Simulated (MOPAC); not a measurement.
# CH6O3Si (charge +1): geometry relaxation (part 1 of 2)

The run: geometry relaxation of CH6O3Si, charge +1, multiplicity 2. Method and program: PM6-D3, unrestricted, dispersion D3 (MOPAC 23.2.5).

The geometry was optimised with PM6-D3.

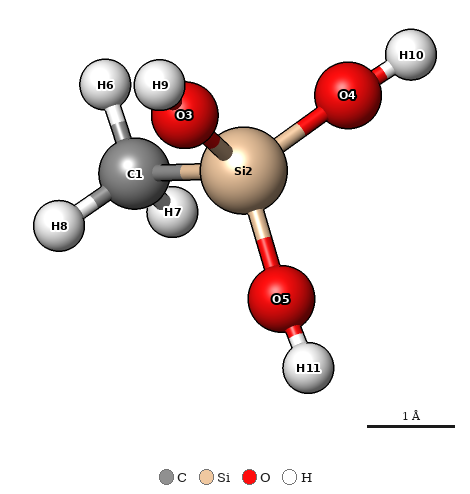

*The structure as given in the input (ball-and-stick view, seen at a tilt; atoms are numbered from 1 in the order of the input).*

Bond lengths as drawn: C–H 1.10 Å, C–Si 1.84 Å, H–O 0.88 Å and O–Si 1.56 Å.

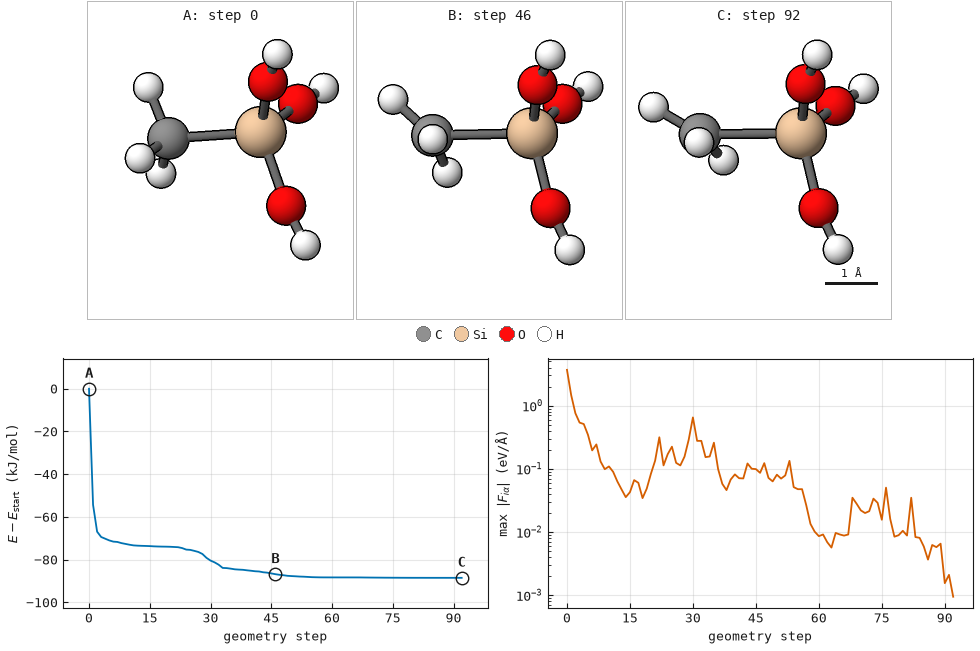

*Frames of the relaxation (ball-and-stick view, seen at a tilt) above the curves, on which the letters mark them (steps are counted from 0).*

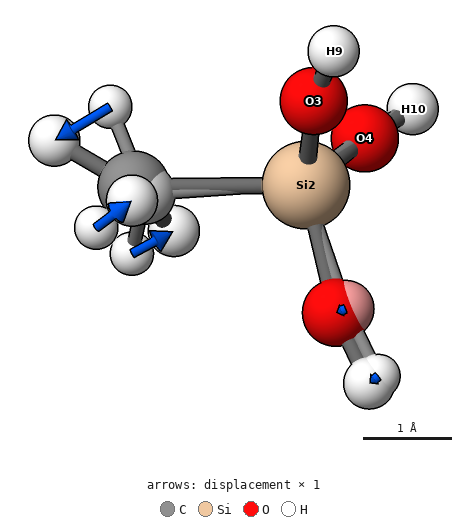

*Start (faint) and end (solid) with the displacements as blue arrows, at true length (ball-and-stick view, seen at a tilt). The two geometries are laid on each other by the best rigid fit.*

The largest move after the best rigid fit is that of H6, 0.75 Å. Largest moves by element: H 0.75 Å, C 0.16 Å, O 0.12 Å, Si 0.05 Å. Among the contacts that change: C1–Si2 1.843 → 2.019 Å, O3–H9 0.883 → 0.919 Å, C1–H7 1.101 → 1.132 Å, Si2–O3 1.562 → 1.533 Å. Among the angles that change: Si2–C1–H6 110.0° → 150.0°, Si2–C1–H7 110.0° → 78.1°, H7–C1–H8 109.0° → 137.5°. Over 92 geometry steps the energy falls by 88.5 kJ/mol. The largest force component goes from 3.7 to 0.00094 eV/Å. (Atoms are counted from 1 in the order of the input.)

The input and output of the run follow.

**The input (ch6o3si.mop)**
```
DOUBLET UHF CYCLES=300 CHARGE=1 GNORM=0.05 DISP PM6-D3 AUX(PRECISION=6) THREADS=1
CH6O3Si optimise

C     -0.932690 1     1.041467 1     0.234448 1
Si     0.225115 1    -0.364910 1    -0.046423 1
O      0.346134 1    -1.146671 1     1.300851 1
O      1.598285 1     0.240183 1    -0.481385 1
O     -0.388460 1    -1.257725 1    -1.172192 1
H     -0.539137 1     1.700181 1     1.024049 1
H     -1.048774 1     1.623764 1    -0.692741 1
H     -1.918364 1     0.660816 1     0.543940 1
H      0.481281 1    -1.653036 1     2.010918 1
H      2.408884 1     0.481986 1    -0.733008 1
H     -0.650017 1    -1.824106 1    -1.796426 1
```

Run as:
```bash
mopac ch6o3si.mop
```

**Output**
```
MOPAC v23.2.5
PM6-D3 CALCULATION RESULTS

 *  PM6-D3     - CORRECT DISPERSION USING D3 METHOD
 *  DOUBLET    - SPIN STATE DEFINED AS A DOUBLET
 *  UHF        - UNRESTRICTED HARTREE-FOCK CALCULATION
 *
 *
 *
 *                 CHARGE ON SYSTEM = +1
 *
 *
 *
 *  THREADS=1  - MULTI-THREADING NOT USED
 *  CYCLES=    - DO A MAXIMUM OF 300 STEPS
 *  GNORM      - EXIT WHEN GRADIENT NORM DROPS BELOW 0.050
 *  AUX        - OUTPUT AUXILIARY INFORMATION
 *  DISP       - PRINT DISPERSION AND HYDROGEN BOND ENERGIES
DOUBLET UHF CYCLES=300 CHARGE=1 GNORM=0.05 DISP PM6-D3 AUX(PRECISION=6) THREADS=1
 CH6O3Si optimise

   ATOM   CHEMICAL          X               Y               Z
  NUMBER   SYMBOL      (ANGSTROMS)     (ANGSTROMS)     (ANGSTROMS)

     1       C         -0.93269000  *   1.04146700  *   0.23444800  *
     2      Si          0.22511500  *  -0.36491000  *  -0.04642300  *
     3       O          0.34613400  *  -1.14667100  *   1.30085100  *
     4       O          1.59828500  *   0.24018300  *  -0.48138500  *
     5       O         -0.38846000  *  -1.25772500  *  -1.17219200  *
     6       H         -0.53913700  *   1.70018100  *   1.02404900  *
     7       H         -1.04877400  *   1.62376400  *  -0.69274100  *
     8       H         -1.91836400  *   0.66081600  *   0.54394000  *
     9       H          0.48128100  *  -1.65303600  *   2.01091800  *
    10       H          2.40888400  *   0.48198600  *  -0.73300800  *
    11       H         -0.65001700  *  -1.82410600  *  -1.79642600  *

          CARTESIAN COORDINATES

    NO.       ATOM           X           Y           Z

     1         C         -0.9327      1.0415      0.2344
     2        Si          0.2251     -0.3649     -0.0464
     3         O          0.3461     -1.1467      1.3009
     4         O          1.5983      0.2402     -0.4814
     5         O         -0.3885     -1.2577     -1.1722
     6         H         -0.5391      1.7002      1.0240
     7         H         -1.0488      1.6238     -0.6927
     8         H         -1.9184      0.6608      0.5439
     9         H          0.4813     -1.6530      2.0109
    10         H          2.4089      0.4820     -0.7330
    11         H         -0.6500     -1.8241     -1.7964

           Empirical Formula: C H6 O3 Si  =    11 atoms

      MOLECULAR POINT GROUP   :   C3v

 DOUBLET STATE CALCULATION

          UHF CALCULATION, NO. OF ALPHA ELECTRONS =   16
                           NO. OF BETA  ELECTRONS =   15

          Geometry optimization using EF

          DIAGONAL MATRIX USED AS START HESSIAN

 CYCLE:     1 TIME:   0.023 TIME LEFT:  2.00D  GRAD.:   165.473 HEAT: -14.17208
 CYCLE:     2 TIME:   0.008 TIME LEFT:  2.00D  GRAD.:    81.799 HEAT: -27.15131
 CYCLE:     3 TIME:   0.008 TIME LEFT:  2.00D  GRAD.:    41.192 HEAT: -30.15560
 CYCLE:     4 TIME:   0.008 TIME LEFT:  2.00D  GRAD.:    28.979 HEAT: -30.75073
 CYCLE:     5 TIME:   0.008 TIME LEFT:  2.00D  GRAD.:    24.157 HEAT: -30.94257
 CYCLE:     6 TIME:   0.008 TIME LEFT:  2.00D  GRAD.:    18.454 HEAT: -31.13309
 CYCLE:     7 TIME:   0.016 TIME LEFT:  2.00D  GRAD.:    10.594 HEAT: -31.26857
 CYCLE:     8 TIME:   0.000 TIME LEFT:  2.00D  GRAD.:    13.035 HEAT: -31.30436
 CYCLE:     9 TIME:   0.008 TIME LEFT:  2.00D  GRAD.:     6.554 HEAT: -31.43425
 CYCLE:    10 TIME:   0.008 TIME LEFT:  2.00D  GRAD.:     5.540 HEAT: -31.52463
 CYCLE:    11 TIME:   0.008 TIME LEFT:  2.00D  GRAD.:     5.702 HEAT: -31.61515
 CYCLE:    12 TIME:   0.000 TIME LEFT:  2.00D  GRAD.:     5.069 HEAT: -31.68999
 CYCLE:    13 TIME:   0.008 TIME LEFT:  2.00D  GRAD.:     3.654 HEAT: -31.71975
 CYCLE:    14 TIME:   0.008 TIME LEFT:  2.00D  GRAD.:     2.938 HEAT: -31.73862
 CYCLE:    15 TIME:   0.000 TIME LEFT:  2.00D  GRAD.:     2.490 HEAT: -31.75228
 CYCLE:    16 TIME:   0.008 TIME LEFT:  2.00D  GRAD.:     2.591 HEAT: -31.76913
 CYCLE:    17 TIME:   0.008 TIME LEFT:  2.00D  GRAD.:     2.866 HEAT: -31.79705
 CYCLE:    18 TIME:   0.008 TIME LEFT:  2.00D  GRAD.:     2.207 HEAT: -31.81397
 CYCLE:    19 TIME:   0.008 TIME LEFT:  2.00D  GRAD.:     1.702 HEAT: -31.82551
 CYCLE:    20 TIME:   0.000 TIME LEFT:  2.00D  GRAD.:     1.985 HEAT: -31.83180
 CYCLE:    21 TIME:   0.008 TIME LEFT:  2.00D  GRAD.:     3.079 HEAT: -31.84421
 CYCLE:    22 TIME:   0.008 TIME LEFT:  2.00D  GRAD.:     5.136 HEAT: -31.86750
 CYCLE:    23 TIME:   0.008 TIME LEFT:  2.00D  GRAD.:    14.318 HEAT: -31.89248
 CYCLE:    24 TIME:   0.008 TIME LEFT:  2.00D  GRAD.:     5.308 HEAT: -31.99093
 CYCLE:    25 TIME:   0.008 TIME LEFT:  2.00D  GRAD.:     7.470 HEAT: -32.16018
 CYCLE:    26 TIME:   0.023 TIME LEFT:  2.00D  GRAD.:    10.816 HEAT: -32.19175
 CYCLE:    27 TIME:   0.000 TIME LEFT:  2.00D  GRAD.:     6.446 HEAT: -32.30244
 CYCLE:    28 TIME:   0.008 TIME LEFT:  2.00D  GRAD.:     5.140 HEAT: -32.42554
 CYCLE:    29 TIME:   0.008 TIME LEFT:  2.00D  GRAD.:     7.346 HEAT: -32.65151
 CYCLE:    30 TIME:   0.008 TIME LEFT:  2.00D  GRAD.:    13.781 HEAT: -33.08259
 CYCLE:    31 TIME:   0.000 TIME LEFT:  2.00D  GRAD.:    29.802 HEAT: -33.38891
 CYCLE:    32 TIME:   0.023 TIME LEFT:  2.00D  GRAD.:    16.618 HEAT: -33.58752
 CYCLE:    33 TIME:   0.000 TIME LEFT:  2.00D  GRAD.:    11.767 HEAT: -33.84831
 CYCLE:    34 TIME:   0.008 TIME LEFT:  2.00D  GRAD.:     9.530 HEAT: -34.20991
 CYCLE:    35 TIME:   0.008 TIME LEFT:  2.00D  GRAD.:     9.312 HEAT: -34.23035
 CYCLE:    36 TIME:   0.016 TIME LEFT:  2.00D  GRAD.:    11.381 HEAT: -34.29218
 CYCLE:    37 TIME:   0.008 TIME LEFT:  2.00D  GRAD.:     4.684 HEAT: -34.36637
 CYCLE:    38 TIME:   0.008 TIME LEFT:  2.00D  GRAD.:     3.371 HEAT: -34.39748
 CYCLE:    39 TIME:   0.000 TIME LEFT:  2.00D  GRAD.:     3.051 HEAT: -34.41992
 CYCLE:    40 TIME:   0.008 TIME LEFT:  2.00D  GRAD.:     4.058 HEAT: -34.47765
 CYCLE:    41 TIME:   0.008 TIME LEFT:  2.00D  GRAD.:     4.392 HEAT: -34.52605
 CYCLE:    42 TIME:   0.008 TIME LEFT:  2.00D  GRAD.:     4.413 HEAT: -34.58213
 CYCLE:    43 TIME:   0.008 TIME LEFT:  2.00D  GRAD.:     4.122 HEAT: -34.60854
 CYCLE:    44 TIME:   0.008 TIME LEFT:  2.00D  GRAD.:     6.109 HEAT: -34.69531
 CYCLE:    45 TIME:   0.008 TIME LEFT:  2.00D  GRAD.:     4.708 HEAT: -34.73869
 CYCLE:    46 TIME:   0.000 TIME LEFT:  2.00D  GRAD.:     4.016 HEAT: -34.82369
 CYCLE:    47 TIME:   0.008 TIME LEFT:  2.00D  GRAD.:     4.992 HEAT: -34.90938
 CYCLE:    48 TIME:   0.008 TIME LEFT:  2.00D  GRAD.:     7.197 HEAT: -34.97701
 CYCLE:    49 TIME:   0.008 TIME LEFT:  2.00D  GRAD.:     4.653 HEAT: -35.02732
 CYCLE:    50 TIME:   0.008 TIME LEFT:  2.00D  GRAD.:     3.771 HEAT: -35.09176
 CYCLE:    51 TIME:   0.008 TIME LEFT:  2.00D  GRAD.:     3.821 HEAT: -35.12195
 CYCLE:    52 TIME:   0.008 TIME LEFT:  2.00D  GRAD.:     3.554 HEAT: -35.14610
 CYCLE:    53 TIME:   0.008 TIME LEFT:  2.00D  GRAD.:     3.975 HEAT: -35.17525
 CYCLE:    54 TIME:   0.008 TIME LEFT:  2.00D  GRAD.:     5.175 HEAT: -35.19034
 CYCLE:    55 TIME:   0.000 TIME LEFT:  2.00D  GRAD.:     2.733 HEAT: -35.21561
 CYCLE:    56 TIME:   0.008 TIME LEFT:  2.00D  GRAD.:     2.402 HEAT: -35.24299
 CYCLE:    57 TIME:   0.008 TIME LEFT:  2.00D  GRAD.:     1.945 HEAT: -35.25472
 CYCLE:    58 TIME:   0.008 TIME LEFT:  2.00D  GRAD.:     1.466 HEAT: -35.26423
 CYCLE:    59 TIME:   0.008 TIME LEFT:  2.00D  GRAD.:     0.863 HEAT: -35.26791
 CYCLE:    60 TIME:   0.000 TIME LEFT:  2.00D  GRAD.:     0.543 HEAT: -35.26921
 CYCLE:    61 TIME:   0.008 TIME LEFT:  2.00D  GRAD.:     0.514 HEAT: -35.27029
 CYCLE:    62 TIME:   0.008 TIME LEFT:  2.00D  GRAD.:     0.474 HEAT: -35.27091
 CYCLE:    63 TIME:   0.008 TIME LEFT:  2.00D  GRAD.:     0.419 HEAT: -35.27149
 CYCLE:    64 TIME:   0.000 TIME LEFT:  2.00D  GRAD.:     0.349 HEAT: -35.27179
 CYCLE:    65 TIME:   0.008 TIME LEFT:  2.00D  GRAD.:     0.511 HEAT: -35.27221
 CYCLE:    66 TIME:   0.008 TIME LEFT:  2.00D  GRAD.:     0.425 HEAT: -35.27256
 CYCLE:    67 TIME:   0.008 TIME LEFT:  2.00D  GRAD.:     0.451 HEAT: -35.27334
 CYCLE:    68 TIME:   0.000 TIME LEFT:  2.00D  GRAD.:     0.512 HEAT: -35.27422
 CYCLE:    69 TIME:   0.016 TIME LEFT:  2.00D  GRAD.:     1.714 HEAT: -35.28096
 CYCLE:    70 TIME:   0.008 TIME LEFT:  2.00D  GRAD.:     1.167 HEAT: -35.28564
 CYCLE:    71 TIME:   0.008 TIME LEFT:  2.00D  GRAD.:     0.919 HEAT: -35.28960
 CYCLE:    72 TIME:   0.008 TIME LEFT:  2.00D  GRAD.:     1.114 HEAT: -35.29364
 CYCLE:    73 TIME:   0.008 TIME LEFT:  2.00D  GRAD.:     1.131 HEAT: -35.29675
 CYCLE:    74 TIME:   0.000 TIME LEFT:  2.00D  GRAD.:     1.502 HEAT: -35.30097
 CYCLE:    75 TIME:   0.008 TIME LEFT:  2.00D  GRAD.:     1.506 HEAT: -35.30273
 CYCLE:    76 TIME:   0.008 TIME LEFT:  2.00D  GRAD.:     0.997 HEAT: -35.30627
 CYCLE:    77 TIME:   0.008 TIME LEFT:  2.00D  GRAD.:     2.177 HEAT: -35.30647
 CYCLE:    78 TIME:   0.008 TIME LEFT:  2.00D  GRAD.:     0.870 HEAT: -35.31001
 CYCLE:    79 TIME:   0.008 TIME LEFT:  2.00D  GRAD.:     0.537 HEAT: -35.31135
 CYCLE:    80 TIME:   0.008 TIME LEFT:  2.00D  GRAD.:     0.540 HEAT: -35.31349
 CYCLE:    81 TIME:   0.008 TIME LEFT:  2.00D  GRAD.:     0.545 HEAT: -35.31472
 CYCLE:    82 TIME:   0.008 TIME LEFT:  2.00D  GRAD.:     0.506 HEAT: -35.31524
 CYCLE:    83 TIME:   0.000 TIME LEFT:  2.00D  GRAD.:     1.444 HEAT: -35.31463
 CYCLE:    84 TIME:   0.008 TIME LEFT:  2.00D  GRAD.:     0.421 HEAT: -35.31637
 CYCLE:    85 TIME:   0.008 TIME LEFT:  2.00D  GRAD.:     0.339 HEAT: -35.31663
 CYCLE:    86 TIME:   0.008 TIME LEFT:  2.00D  GRAD.:     0.308 HEAT: -35.31703
 CYCLE:    87 TIME:   0.008 TIME LEFT:  2.00D  GRAD.:     0.243 HEAT: -35.31716
 CYCLE:    88 TIME:   0.008 TIME LEFT:  2.00D  GRAD.:     0.282 HEAT: -35.31732
 CYCLE:    89 TIME:   0.008 TIME LEFT:  2.00D  GRAD.:     0.237 HEAT: -35.31751
 CYCLE:    90 TIME:   0.008 TIME LEFT:  2.00D  GRAD.:     0.304 HEAT: -35.31767
 CYCLE:    91 TIME:   0.000 TIME LEFT:  2.00D  GRAD.:     0.065 HEAT: -35.31786
 CYCLE:    92 TIME:   0.008 TIME LEFT:  2.00D  GRAD.:     0.078 HEAT: -35.31789
 CYCLE:    93 TIME:   0.008 TIME LEFT:  2.00D  GRAD.:     0.038 HEAT: -35.31790

     GRADIENT =  0.03757 IS LESS THAN CUTOFF =  0.05000

 -------------------------------------------------------------------------------
 DOUBLET UHF CYCLES=300 CHARGE=1 GNORM=0.05 DISP PM6-D3 AUX(PRECISION=6) THREADS=1
 CH6O3Si optimise

     GEOMETRY OPTIMISED USING EIGENVECTOR FOLLOWING (EF).
     SCF FIELD WAS ACHIEVED

                              PM6-D3 CALCULATION

          FINAL HEAT OF FORMATION =        -35.31790 KCAL/MOL =    -147.77008 KJ/MOL

          TOTAL ENERGY            =     -26458.71023 KCAL/MOL = ELECTRONIC ENERGY + CORE-CORE REPULSION
          ENERGY OF ATOMS         =      26425.27279 KCAL/MOL
                              SUM =        -33.43744 KCAL/MOL
          DISPERSION ENERGY       =         -1.86268 KCAL/MOL
          H-BOND ENERGY           =         -0.01778 KCAL/MOL
                              SUM =        -35.31790 KCAL/MOL = FINAL HEAT OF FORMATION

          TOTAL ENERGY            =      -1147.35827 EV
          ELECTRONIC ENERGY       =      -3497.74963 EV
          CORE-CORE REPULSION     =       2350.39136 EV
          COSMO AREA              =        115.98 SQUARE ANGSTROMS
          COSMO VOLUME            =        101.62 CUBIC ANGSTROMS

          GRADIENT NORM           =          0.03757          =       0.01133 PER ATOM
          IONIZATION POTENTIAL    =         16.475464 EV
          ALPHA SOMO LUMO (EV)    =        -16.475 -4.896
          BETA  SOMO LUMO (EV)    =        -17.228 -6.970
          NO. OF ALPHA ELECTRONS  =         16
          NO. OF BETA  ELECTRONS  =         15
          MOLECULAR WEIGHT        =         94.1421         POINT GROUP:  Cs

          MOLECULAR DIMENSIONS (Angstroms)

            Atom       Atom       Distance
            H    11    H     6     4.72858
            H     8    H    10     4.10637
            H     9    H     7     4.08722

          SCF CALCULATIONS        =        104

          WALL-CLOCK TIME         =      0.687 SECONDS
          COMPUTATION TIME        =      0.549 SECONDS

   ATOM   CHEMICAL          X               Y               Z
  NUMBER   SYMBOL      (ANGSTROMS)     (ANGSTROMS)     (ANGSTROMS)

     1       C         -0.95425290  *   1.15377944  *   0.30234067  *
     2      Si          0.25710278  *  -0.41947775  *  -0.06584233  *
     3       O          0.33246369  *  -1.14970749  *   1.28048411  *
     4       O          1.58135616  *   0.22597697  *  -0.49161021  *
     5       O         -0.44768969  *  -1.20945773  *  -1.17588631  *
     6       H         -1.17578861  *   2.06754353  *   0.85808911  *
     7       H         -0.51358314  *   1.42810414  *  -0.70312455  *
     8       H         -1.54105334  *   0.29564013  *   0.74947811  *
     9       H          0.50931527  *  -1.67713757  *   2.01194388  *
    10       H          2.44048727  *   0.45053276  *  -0.72814330  *
    11       H         -0.72202588  *  -1.79834855  *  -1.82676757  *

                             CARTESIAN COORDINATES

   1    C       -0.954252904     1.153779443     0.302340670
   2   Si        0.257102781    -0.419477750    -0.065842330
   3    O        0.332463688    -1.149707494     1.280484109
   4    O        1.581356162     0.225976966    -0.491610208
   5    O       -0.447689688    -1.209457728    -1.175886306
   6    H       -1.175788610     2.067543532     0.858089105
   7    H       -0.513583140     1.428104143    -0.703124549
   8    H       -1.541053340     0.295640128     0.749478110
   9    H        0.509315274    -1.677137566     2.011943884
  10    H        2.440487272     0.450532759    -0.728143297
  11    H       -0.722025879    -1.798348553    -1.826767568

           Empirical Formula: C H6 O3 Si  =    11 atoms

      MOLECULAR POINT GROUP   :   Cs

          ALPHA EIGENVALUES
 -35.48657 -35.45011 -34.78817 -30.94049 -26.48420 -24.16583 -24.12607 -21.22664
 -20.33009 -19.79270 -19.78107 -19.29676 -18.67633 -18.22326 -17.25205 -16.47546
  -4.89622  -3.31198  -3.30348  -2.59692  -2.18508  -2.16130  -1.33744  -0.73713
  -0.20785   0.20472   0.31727   0.42424   1.81436   1.98754   2.01329

           BETA EIGENVALUES
 -35.45483 -35.43238 -34.76388 -30.53179 -26.41247 -24.12956 -24.10202 -20.91609
 -20.08787 -19.76277 -19.74281 -19.10396 -18.54016 -18.14088 -17.22833  -6.96960
  -4.40141  -3.27146  -3.08275  -2.57212  -2.16619  -2.14741  -1.28091  -0.56213
  -0.02120   0.23540   0.39978   0.63227   1.82135   2.00421   2.03427

              NET ATOMIC CHARGES AND DIPOLE CONTRIBUTIONS

  ATOM NO.   TYPE          CHARGE      No. of ELECS.   s-Pop       p-Pop       d-Pop
    1          C          -0.351496        4.3515     1.14554     3.20596
    2         Si           0.664984        3.3350     0.65995     1.14874     1.52633
    3          O          -0.425268        6.4253     1.53966     4.88561
    4          O          -0.425319        6.4253     1.53965     4.88567
    5          O          -0.425749        6.4257     1.54008     4.88567
    6          H           0.232221        0.7678     0.76778
    7          H           0.272998        0.7270     0.72700
    8          H           0.273055        0.7269     0.72694
    9          H           0.394703        0.6053     0.60530
   10          H           0.394701        0.6053     0.60530
   11          H           0.395169        0.6048     0.60483
 DIPOLE           X         Y         Z       TOTAL
 POINT-CHG.    -1.275     1.496     0.264     1.983
 HYBRID        -0.119     0.071    -0.030     0.142
 SUM           -1.394     1.567     0.234     2.110

          ATOMIC ORBITAL ELECTRON POPULATIONS

     Atom    s        px        py        pz      x^2-y^2     xz        z^2       yz        xy
    1  C   1.14554   0.97138   1.15764   1.07694
    2 Si   0.65995   0.38111   0.37546   0.39218   0.27325   0.32075   0.33037   0.31727   0.28469
    3  O   1.53966   1.76007   1.64114   1.48440
    4  O   1.53965   1.42627   1.70799   1.75141
    5  O   1.54008   1.70223   1.61579   1.56764
    6  H   0.76778
    7  H   0.72700
    8  H   0.72694
    9  H   0.60530
   10  H   0.60530
   11  H   0.60483

                    (SZ)    =    0.500000
                    (S**2)  =    0.752674

          ATOMIC ORBITAL SPIN POPULATIONS

    Atom   Total    s     px     py     pz   x^2-y^2  xz     z^2    yz     xy
         Atomic
    1  C  0.9752  0.020  0.643  0.037  0.275
    2 Si  0.0459  0.017 -0.000  0.009  0.002  0.003  0.001  0.001  0.004  0.008
    3  O  0.0066  0.002 -0.000  0.005  0.000
    4  O  0.0066  0.002  0.001  0.001  0.003
    5  O  0.0088  0.000  0.006  0.002  0.001
    6  H -0.0278 -0.028
    7  H -0.0088 -0.009
    8  H -0.0088 -0.009
    9  H  0.0013  0.001
   10  H  0.0013  0.001
   11  H -0.0003 -0.000

 *                    *
 * JOB ENDED NORMALLY *
 *                    *

 TOTAL JOB TIME:             0.70 SECONDS

 == MOPAC DONE ==
```
